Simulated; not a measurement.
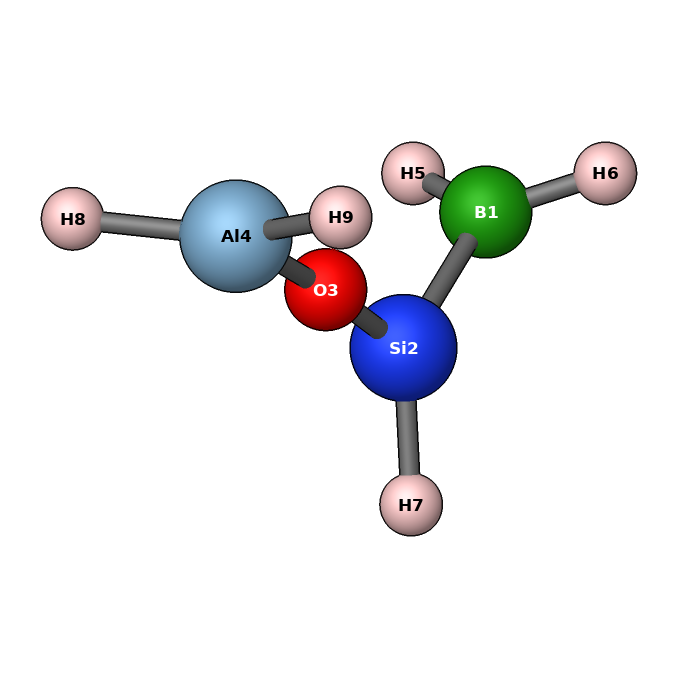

The questions are on Mulliken charges. Charge +1, singlet. The geometry was computed by an optimisation with PBE0-D4/def2-TZVP. No frequency run is at hand to confirm it as a minimum. Properties computed with RKS PBE0-D4/def2-TZVP.

Q: Which atom carries the highest charge (most positive or least negative)?

A: Si2 (0.54 e).

Q: And the lowest?

A: O3 (−0.27 e).

List the Mulliken charges.

```json
{"atom": "B1", "value (e)": "−0.02"}
{"atom": "Si2", "value (e)": "0.54"}
{"atom": "O3", "value (e)": "−0.27"}
{"atom": "Al4", "value (e)": "0.44"}
{"atom": "H5", "value (e)": "0.12"}
{"atom": "H6", "value (e)": "0.12"}
{"atom": "H7", "value (e)": "0.11"}
{"atom": "H8", "value (e)": "−0.02"}
{"atom": "H9", "value (e)": "−0.02"}
```

Mulliken values depend strongly on the basis set and can even reverse the polarity of a bond.

The PBE0-D4/def2-TZVP relaxation behind this (9 atoms in its input) took 73 s on 2 threads of Arm Neoverse V2. The command was `dft run in.yaml --threads 2 --pin off --events-out ev --progress --plain --max-ram 4352MiB`. The host was shared, and the program was a development build.
